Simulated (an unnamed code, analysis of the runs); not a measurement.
# linear P chain: one bond drawn out, part 2 of 4

How fast does the current decay across a gap in a linear P chain?

unnamed code; DFT PBE, plane waves, PAW; relaxation of a chain's period (the session's first sound run).

So far. Step 2 (Relaxing the period): The cell's length comes to 2.100 Å with no moment. Step 3 (The wire at its relaxed period): At the computed energy nearest the Fermi level there are 3 channels a spin, and the thermal average gives 3.00 G₀.

### 4. Transmission between the leads, stretch of the bond -0.2 Å

This step: DFT PBE, plane waves, PAW; transmission of a junction in a chain (unnamed code).

System of this step: linear P chain. The cell holds 15 atoms: 15 P. Cell: a = 7.500 Å, b = 7.500 Å, c = 31.299 Å, α = 90.0°, β = 90.0°, γ = 90.0°. Vacuum lies along a and b. The structure's axis is c.

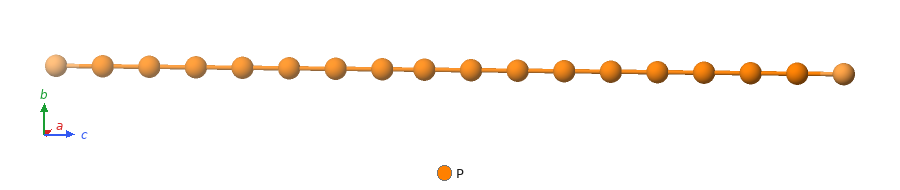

The cell of this step (phosphorus orange). Some periodic images of atoms are drawn too.

The cell is now read as a scatterer between two semi-infinite leads, named by two sites one period apart. The scattering states in its self-consistent potential are matched to the leads' states at each energy. One point across is taken, as for a wire in vacuum.

File input.yaml:

```yaml
crystal:
  lattice:
    - [7.5, 0.0, 0.0]
    - [0.0, 7.5, 0.0]
    - [0.0, 0.0, 31.2994033053]
  atoms:
    - { symbol: P, position: [0.5, 0.5, 0.0] }
    - { symbol: P, position: [0.5, 0.5, 0.06709266] }
    - { symbol: P, position: [0.5, 0.5, 0.13418532] }
    - { symbol: P, position: [0.5, 0.5, 0.20127798] }
    - { symbol: P, position: [0.5, 0.5, 0.26837064] }
    - { symbol: P, position: [0.5, 0.5, 0.335463299] }
    - { symbol: P, position: [0.5, 0.5, 0.402555959] }
    - { symbol: P, position: [0.5, 0.5, 0.463258721] }
    - { symbol: P, position: [0.5, 0.5, 0.530351381] }
    - { symbol: P, position: [0.5, 0.5, 0.597444041] }
    - { symbol: P, position: [0.5, 0.5, 0.664536701] }
    - { symbol: P, position: [0.5, 0.5, 0.73162936] }
    - { symbol: P, position: [0.5, 0.5, 0.79872202] }
    - { symbol: P, position: [0.5, 0.5, 0.86581468] }
    - { symbol: P, position: [0.5, 0.5, 0.93290734] }
kpoints:
  mp_grid: { grid: [1, 1, 4] }
scf:
  occupations: { method: fermi_dirac, width: 0.05 }
hamiltonian:
  xc: pbe
output:
  transmission:
    e_range: [-2, 2]
    de: 0.035
    kmesh: [1, 1]
    reduced_basis: true
    leads: [[14, 0]]
  dos: { projected: true, e_range: [-4, 3] }
  write_potential: true
  write_density: true
  volumetric_format: npy
```

Command:

```console
$ dft run input.yaml --threads 4 --pin off --max-ram 8192MiB --backend cpu --events-out ev --progress --plain --runs-dir out
```

Numbers of over 12 decimals in the logs are rounded to 6 here.

The log of the run:

```text
[...]
Crystal: 15 atoms, lattice volume = 1760.591 Å³
Basis set: ecut = 420 eV, 34449 PW (Γ)
Bands: 53, of which v1, the nominal top of the filled ones, is band 38 counted from 1 (37 counted from 0)
Symmetry: 16 space group operations
[...]
k-points: 3 of 4
[...]
SCF iter   1: F=—  HF=-11317.273342 eV  |F-HF|=—  |Δ(HF+E_count)|=         —  Δρ=1.90e-3  dr2=8.08e-2  ethr=1.77e-3  ⟨swp⟩=8.0  Hψ=847  notcnv=0  defer=2
[...]
SCF iter   8: F=-11317.390245 eV  HF=-11317.390245 eV  |F-HF|=3.36e-9  |Δ(HF+E_count)|=   2.82e-7  Δρ=6.47e-7  dr2=1.17e-8  ethr=1.33e-10  ⟨swp⟩=11.3  Hψ=591  notcnv=0
SCF 1 converged in 8 iterations: F = -11317.390245 eV  dr2 = 1.17e-8
[...]
transmission: 39 of 234 steps passed
transmission: 78 of 234 steps passed
[...]
transmission: 234 of 234 steps passed
WARN: The output density's exchange-correlation potential varies sharply where the density is thin. Do not read a vacuum level from v_tot or v_xc, or from such a field of the output density. On a cell that repeats whose density bears no net charge and no dipole along the vacuum's axis use v_es (v_loc + v_h of the components); under efield.dipole_correction with no amplitude use v_es + v_field, which holds any externa [...]
SCF converged after 8 iterations
Free energy (F): -11317.390245 eV
[...]
Internal energy: -11317.305436 eV  (E = F + TS)
E sigma→0 (E₀):  -11317.347841 eV
Entropy (-TS):   -0.084810 eV (-5.654 meV/atom)
Fermi energy:    -3.460501 eV
[...]
--- Band table (eV) ---
  k-point 0: bands = [... 34 lower, -4.1054, -4.0247, -4.0247, -2.9203, -2.9203, -2.8748, -2.8305, -2.8305, ... 11 higher]
  k-point 1: bands = [... 34 lower, -4.3245, -3.7889, -3.7889, -3.3742, -3.1955, -3.1955, -2.5433, -2.5433, ... 11 higher]
  k-point 2: bands = [... 34 lower, -4.0377, -3.8690, -3.5309, -3.5309, -3.4682, -3.4682, -2.2506, -2.2506, ... 11 higher]
--- Transmission ---
  basis      : 497 plane waves across, 39 finite elements along
  points     : 1, standing for a mesh of 1 x 1
[...]
crystal 0  : P1, at the sites [14, 0], period 2.1000 Å, over 31.50 Å; its Hamiltonian steps by up to 21.1 meV
[...]
filled         : 21.9 meV over the level at which it is neutral
    channels       : 3.000000e0 a spin
[...]
junction   : crystal 0 to crystal 0, -1.75 to 27.45 Å
    transmission   : 2.893432e0 a spin
    error estimate : 1.201137e-3 a spin from the reduction of the transverse basis, at the most 1.318343e-3 at -1.965000 eV
    conductance    : 3.9851e14 S/m² at 300 K (3.9851e14 on every other energy)
    error estimate : 0.0 % from the energy spacing and 0.0 % from band edges of the leads and from resonances (wavevectors taken as independent; lower de), 0.0 % from the reduction of the transverse basis, 0.0 % from the steps of its leads' Hamiltonians or their offsets (lay more layers), 0.0 % from the distance to neutral
    resistance     : 8.9438e-5 Ω µm² beyond half of each lead's own
```

The job ended after 12 s (4 threads of Intel Xeon Gold 6455B (Sapphire Rapids), shared host; peak memory 2.2 GiB).

Numbers from this step:

* energy at zero smearing: -11317.3478 eV
* transmission at the energy nearest the Fermi level, one spin: 2.893
* step of the lead's Hamiltonian: 21.1 meV
* conductance of the junction: 2.893 G₀

Table of transmission, one spin by energy, zero at the Fermi level:

```tsv
energy (eV)	transmission, one spin
-2.000	2.53
-1.510	2.67
-0.985	2.80
-0.495	2.85
-0.005	2.89
0.485	2.86
1.010	2.83
1.500	2.84
```

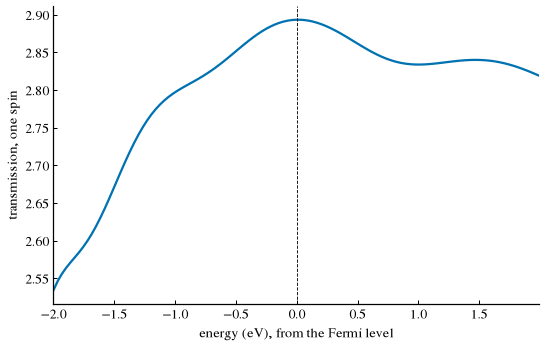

Transmission, one spin against energy.

The open channels of the lead, one spin stays at 3 for energy from -2 to 1.99 eV.

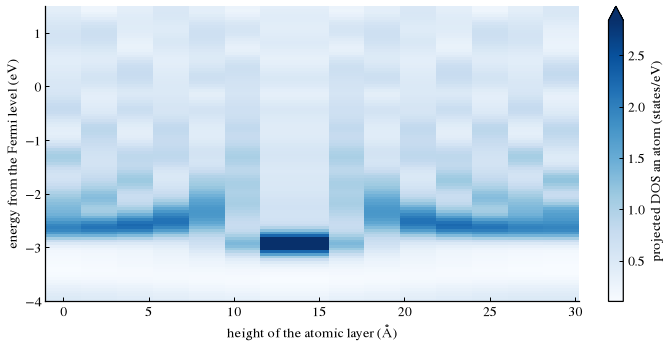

Projected DOS an atom over height of the atomic layer and energy from the Fermi level. Layers: P P P P P P P P P P P P P P P (hydrogen named only where alone); broadened by a Gaussian of 0.15 eV, since few k-points sample the long cell.

By hand: the program gives 3.9851 × 10^14 S/m² over the cell's cross-section of 56.25 Å² = 5.625 × 10^-19 m², so one cell conducts 2.242 × 10^-4 S. Divided by G0 = 2e²/h = 7.748 × 10^-5 S this is 2.89 G0, a resistance of 4.46 kΩ.

The conductance is 2.89 G₀, with 3 channels a spin open in the lead. The lead's Hamiltonian steps by 21.1 meV, which the program lets pass, though it counts in the error estimate.

### 5. Transmission, stretch of the bond 0.3 Å

The bond is now opened by 0.3 Å, the other bonds kept.

The cell differs from the one that the last finished run ended in (c 31.299 → 31.799 Å).

input.yaml, the sections that differ from step 4:

```yaml
crystal:
  lattice:
    - [7.5, 0.0, 0.0]
    - [0.0, 7.5, 0.0]
    - [0.0, 0.0, 31.7994033053]
  atoms:
    - { symbol: P, position: [0.5, 0.5, 0.0] }
    - { symbol: P, position: [0.5, 0.5, 0.066037724] }
    - { symbol: P, position: [0.5, 0.5, 0.132075448] }
    - { symbol: P, position: [0.5, 0.5, 0.198113172] }
    - { symbol: P, position: [0.5, 0.5, 0.264150896] }
    - { symbol: P, position: [0.5, 0.5, 0.33018862] }
    - { symbol: P, position: [0.5, 0.5, 0.396226344] }
    - { symbol: P, position: [0.5, 0.5, 0.471698208] }
    - { symbol: P, position: [0.5, 0.5, 0.537735932] }
    - { symbol: P, position: [0.5, 0.5, 0.603773656] }
    - { symbol: P, position: [0.5, 0.5, 0.66981138] }
    - { symbol: P, position: [0.5, 0.5, 0.735849104] }
    - { symbol: P, position: [0.5, 0.5, 0.801886828] }
    - { symbol: P, position: [0.5, 0.5, 0.867924552] }
    - { symbol: P, position: [0.5, 0.5, 0.933962276] }
# kpoints, scf, hamiltonian, output: as in step 4
```

The log of the run:

```text
[...]
Crystal: 15 atoms, lattice volume = 1788.716 Å³
Basis set: ecut = 420 eV, 34979 PW (Γ)
Bands: 53, of which v1, the nominal top of the filled ones, is band 38 counted from 1 (37 counted from 0)
Symmetry: 16 space group operations
[...]
k-points: 3 of 4
[...]
SCF iter   1: F=—  HF=-11317.440998 eV  |F-HF|=—  |Δ(HF+E_count)|=         —  Δρ=2.42e-3  dr2=6.87e-1  ethr=1.77e-3  ⟨swp⟩=7.7  Hψ=810  notcnv=0
[...]
SCF iter   8: F=-11317.516561 eV  HF=-11317.516561 eV  |F-HF|=7.91e-8  |Δ(HF+E_count)|=   1.70e-7  Δρ=1.05e-6  dr2=3.01e-8  ethr=1.33e-10  ⟨swp⟩=11.0  Hψ=746  notcnv=0
SCF 1 converged in 8 iterations: F = -11317.516561 eV  dr2 = 3.01e-8
[...]
transmission: 40 of 240 steps passed
transmission: 80 of 240 steps passed
[...]
transmission: 240 of 240 steps passed
[...]
SCF converged after 8 iterations
Free energy (F): -11317.516561 eV
[...]
Internal energy: -11317.426778 eV  (E = F + TS)
E sigma→0 (E₀):  -11317.471669 eV
Entropy (-TS):   -0.089783 eV (-5.986 meV/atom)
Fermi energy:    -3.531669 eV
[...]
--- Band table (eV) ---
  k-point 0: bands = [... 34 lower, -4.1113, -3.9771, -3.9771, -3.1293, -2.9768, -2.9768, -2.8781, -2.8301, ... 11 higher]
  k-point 1: bands = [... 34 lower, -4.2936, -3.7773, -3.7773, -3.5842, -3.2117, -3.2117, -2.5851, -2.5851, ... 11 higher]
  k-point 2: bands = [... 34 lower, -4.2824, -4.0310, -3.5540, -3.5540, -3.4490, -3.4490, -2.3360, -2.3360, ... 11 higher]
--- Transmission ---
  basis      : 497 plane waves across, 40 finite elements along
  points     : 1, standing for a mesh of 1 x 1
[...]
filled         : 26.8 meV under the level at which it is neutral
    channels       : 3.000000e0 a spin
[...]
junction   : crystal 0 to crystal 0, -1.75 to 27.95 Å
    transmission   : 2.721425e0 a spin
[...]
conductance    : 3.7477e14 S/m² at 300 K (3.7477e14 on every other energy)
[...]
resistance     : 2.4841e-4 Ω µm² beyond half of each lead's own
```

The job ended after 12 s (4 threads; peak memory 2.2 GiB).

This step gave:

- energy at zero smearing: -11317.4717 eV
- transmission at the energy nearest the Fermi level, one spin: 2.721
- step of the lead's Hamiltonian: 31.6 meV
- conductance of the junction: 2.721 G₀

Table of transmission, one spin by energy, zero at the Fermi level:

```tsv
energy (eV)	transmission, one spin
-2.0000	1.96
-1.7550	2.07
-1.5100	2.13
-1.2650	2.27
-0.9850	2.41
-0.7400	2.49
-0.4950	2.58
-0.2500	2.67
-0.0050	2.72
0.1000	2.73
0.2400	2.71
0.4850	2.66
0.7650	2.61
1.0100	2.60
1.2550	2.61
1.5000	2.63
1.7450	2.62
```

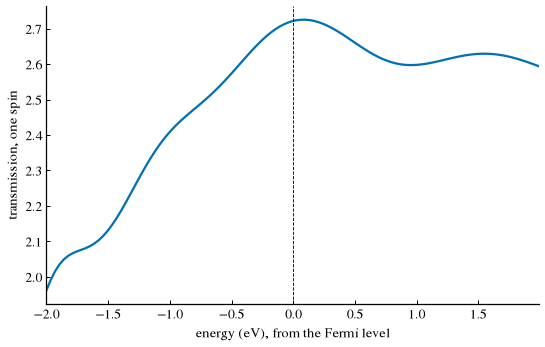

Transmission, one spin, plotted against energy.

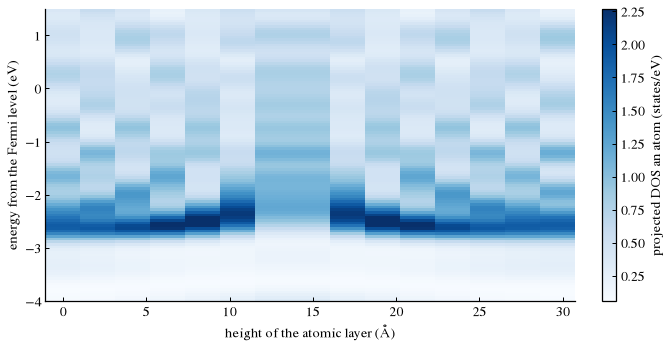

Projected DOS an atom over height of the atomic layer and energy from the Fermi level. Layers: P P P P P P P P P P P P P P P (hydrogen named only where alone); broadened by a Gaussian of 0.15 eV, since few k-points sample the long cell.

The conductance is 2.72 G₀, with 3 channels a spin open in the lead. The conductance is 0.94 times that of the last run that gave one. The lead's Hamiltonian steps by 31.6 meV, which the program calls too much for a lead.

### 6. Landauer integrals

This step: Landauer integrals over the computed T(E), interpolated linearly between its energies (analysis of the runs above).

Conductance and thermopower are moments of T(E) over the thermal window; sliding the window along E stands for a gate that leaves T(E) rigid.

This step gave:

* conductance at 300 K, interpolated from T(E): 2.721 G₀
* thermopower at 300 K: -0.2328 μV/K
* Lorenz number over L0: 0.9981

T(E) held rigid; rough near sharp steps of T(E). The conductance at 300 K by shift of the leads' level:

```tsv
shift of the leads' level (eV)	conductance at 300 K (G₀)
-1.50	2.13
-1.25	2.28
-1.00	2.41
-0.75	2.49
-0.50	2.57
-0.25	2.67
0.00	2.72
0.25	2.71
0.50	2.66
0.75	2.61
1.00	2.60
1.25	2.61
1.50	2.63
```

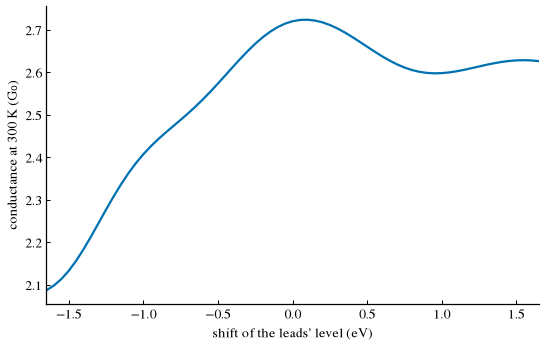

Conductance at 300 K against shift of the leads' level.

T(E) held rigid; rough near sharp steps of T(E). Thermopower at 300 K against shift of the leads' level:

```tsv
shift of the leads' level (eV)	thermopower at 300 K (μV/K)
-1.50	-1.49
-1.25	-2.00
-1.00	-1.21
-0.75	-0.889
-0.50	-1.09
-0.25	-0.885
0.00	-0.233
0.25	0.387
0.50	0.637
0.75	0.374
1.00	-0.0608
1.25	-0.223
1.50	-0.0524
```

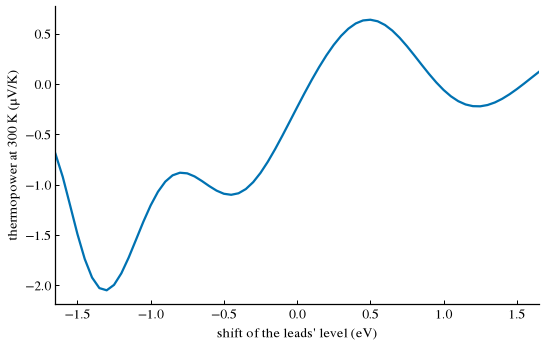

Thermopower at 300 K, plotted against shift of the leads' level.

The two levels move by half the bias each and T(E) is held rigid. Table of current from the zero-bias T(E) by bias:

```tsv
bias (V)	current from the zero-bias T(E) (μA)
0.000	0
0.100	21.1
0.200	42.1
0.300	63.1
0.400	84.1
0.500	105
0.600	126
0.700	146
0.800	167
0.900	188
1.000	208
1.100	228
1.200	248
1.300	268
1.400	288
1.500	308
1.600	328
1.700	347
1.800	367
1.900	386
2.000	406
```

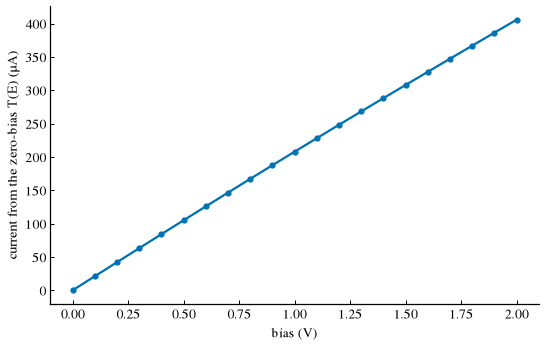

Current from the zero-bias T(E), plotted against bias.

By hand, Mott's formula: S = −(π²k²T/3e) d ln T/dE, and π²k²T/3e = 7.33 μV/K × eV at 300 K. The computed T is 2.71 at -0.075 eV and 2.73 at +0.065 eV, so d ln T/dE ≈ 0.0337 per eV and S ≈ -0.247 μV/K, against -0.233 from the integrals.

The thermopower is -0.233 μV/K. The Lorenz ratio is 1.00, where the Wiedemann-Franz law gives 1. Moving the level by up to 0.1 eV either way gives -0.51 to 0.040 μV/K.

### 7. Transmission, stretch of the bond 0.7 Å

This step: DFT PBE, plane waves, PAW; transmission of a junction in a chain (unnamed code).

The bond is now opened by 0.7 Å, the other bonds kept.

The cell differs from the one that the last finished run ended in (c 31.799 → 32.199 Å).

input.yaml, the sections that differ from step 5:

```yaml
crystal:
  lattice:
    - [7.5, 0.0, 0.0]
    - [0.0, 7.5, 0.0]
    - [0.0, 0.0, 32.1994033053]
  atoms:
    - { symbol: P, position: [0.5, 0.5, 0.0] }
    - { symbol: P, position: [0.5, 0.5, 0.065217364] }
    - { symbol: P, position: [0.5, 0.5, 0.130434729] }
    - { symbol: P, position: [0.5, 0.5, 0.195652093] }
    - { symbol: P, position: [0.5, 0.5, 0.260869458] }
    - { symbol: P, position: [0.5, 0.5, 0.326086822] }
    - { symbol: P, position: [0.5, 0.5, 0.391304187] }
    - { symbol: P, position: [0.5, 0.5, 0.478261084] }
    - { symbol: P, position: [0.5, 0.5, 0.543478449] }
    - { symbol: P, position: [0.5, 0.5, 0.608695813] }
    - { symbol: P, position: [0.5, 0.5, 0.673913178] }
    - { symbol: P, position: [0.5, 0.5, 0.739130542] }
    - { symbol: P, position: [0.5, 0.5, 0.804347907] }
    - { symbol: P, position: [0.5, 0.5, 0.869565271] }
    - { symbol: P, position: [0.5, 0.5, 0.934782636] }
# kpoints, scf, hamiltonian, output: as in step 5
```

The log of the run:

```text
[...]
Crystal: 15 atoms, lattice volume = 1811.216 Å³
Basis set: ecut = 420 eV, 35507 PW (Γ)
Bands: 53, of which v1, the nominal top of the filled ones, is band 38 counted from 1 (37 counted from 0)
Symmetry: 16 space group operations
[...]
k-points: 3 of 4
[...]
basis      : 497 plane waves across, 41 finite elements along
  points     : 1, standing for a mesh of 1 x 1
[...]
filled         : 72.9 meV under the level at which it is neutral
    channels       : 3.000000e0 a spin
[...]
junction   : crystal 0 to crystal 0, -1.75 to 28.35 Å
    transmission   : 1.659964e0 a spin
[...]
conductance    : 2.2855e14 S/m² at 300 K (2.2857e14 on every other energy)
[...]
resistance     : 1.9554e-3 Ω µm² beyond half of each lead's own
[key lines of the parts left out:]
SCF converged after 8 iterations
Free energy (F): -11317.276092 eV
Fermi energy:    -3.587316 eV
```

Elapsed: 12 s, on 4 threads; peak memory 2.2 GiB.

Table of transmission, one spin by energy, zero at the Fermi level:

```tsv
energy (eV)	transmission, one spin
-2.0000	0.733
-1.7550	0.816
-1.5100	0.838
-1.2650	0.918
-0.9850	1.06
-0.7400	1.18
-0.4950	1.31
-0.2500	1.49
-0.0050	1.66
0.1350	1.69
0.2400	1.68
0.4850	1.59
0.7650	1.49
1.0100	1.47
1.2550	1.50
1.5000	1.54
1.6050	1.55
1.7450	1.54
```

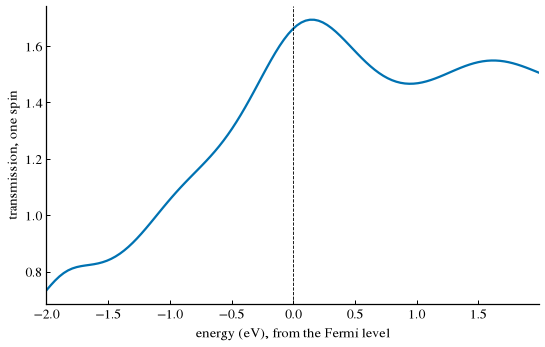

Transmission, one spin, plotted against energy.

The conductance is 1.66 G₀, with 3 channels a spin open in the lead. The conductance is 0.61 times that of the last run that gave one. The lead's Hamiltonian steps by 50.8 meV, which the program calls too much for a lead.

### 8. Transmission, stretch of the bond 1.2 Å

The bond is now opened by 1.2 Å, the other bonds kept.

The cell differs from the one that the last finished run ended in (c 32.199 → 32.699 Å).

input.yaml, the sections that differ from step 7:

```yaml
crystal:
  lattice:
    - [7.5, 0.0, 0.0]
    - [0.0, 7.5, 0.0]
    - [0.0, 0.0, 32.6994033053]
  atoms:
    - { symbol: P, position: [0.5, 0.5, 0.0] }
    - { symbol: P, position: [0.5, 0.5, 0.064220139] }
    - { symbol: P, position: [0.5, 0.5, 0.128440278] }
    - { symbol: P, position: [0.5, 0.5, 0.192660417] }
    - { symbol: P, position: [0.5, 0.5, 0.256880555] }
    - { symbol: P, position: [0.5, 0.5, 0.321100694] }
    - { symbol: P, position: [0.5, 0.5, 0.385320833] }
    - { symbol: P, position: [0.5, 0.5, 0.486238889] }
    - { symbol: P, position: [0.5, 0.5, 0.550459028] }
    - { symbol: P, position: [0.5, 0.5, 0.614679167] }
    - { symbol: P, position: [0.5, 0.5, 0.678899306] }
    - { symbol: P, position: [0.5, 0.5, 0.743119445] }
    - { symbol: P, position: [0.5, 0.5, 0.807339583] }
    - { symbol: P, position: [0.5, 0.5, 0.871559722] }
    - { symbol: P, position: [0.5, 0.5, 0.935779861] }
# kpoints, scf, hamiltonian, output: as in step 7
```

The log of the run:

```text
[...]
Crystal: 15 atoms, lattice volume = 1839.341 Å³
Basis set: ecut = 420 eV, 35973 PW (Γ)
Bands: 53, of which v1, the nominal top of the filled ones, is band 38 counted from 1 (37 counted from 0)
Symmetry: 16 space group operations
[...]
k-points: 3 of 4
[...]
points     : 1, standing for a mesh of 1 x 1
[...]
filled         : 109.6 meV under the level at which it is neutral
    channels       : 3.000000e0 a spin
[...]
junction   : crystal 0 to crystal 0, -1.75 to 28.85 Å
    transmission   : 5.710727e-1 a spin
[...]
conductance    : 7.8721e13 S/m² at 300 K (7.8738e13 on every other energy)
[...]
resistance     : 1.0283e-2 Ω µm² beyond half of each lead's own
[key lines of the parts left out:]
SCF converged after 10 iterations
Free energy (F): -11317.121065 eV
Fermi energy:    -3.639097 eV
```

It took 14 s on 4 threads; peak memory 2.3 GiB; 50 s of CPU time.

The conductance is 0.572 G₀, with 3 channels a spin open in the lead. The conductance is 0.34 times that of the last run that gave one. The lead's Hamiltonian steps by 55.2 meV, which the program calls too much for a lead. The largest term of the program's error estimate is 6 %.

(Part 2 of 4 ends here.)

[Logs are printed without paths, hosts, clocks, repeated set-up lines and the standing remarks that a program may print on its own settings, such as how far it seeks lower states.]

[Hosts, paths, dates, database ids (printed as entryN), source tags and the programs' standing remarks are cut or masked in the printed files.]
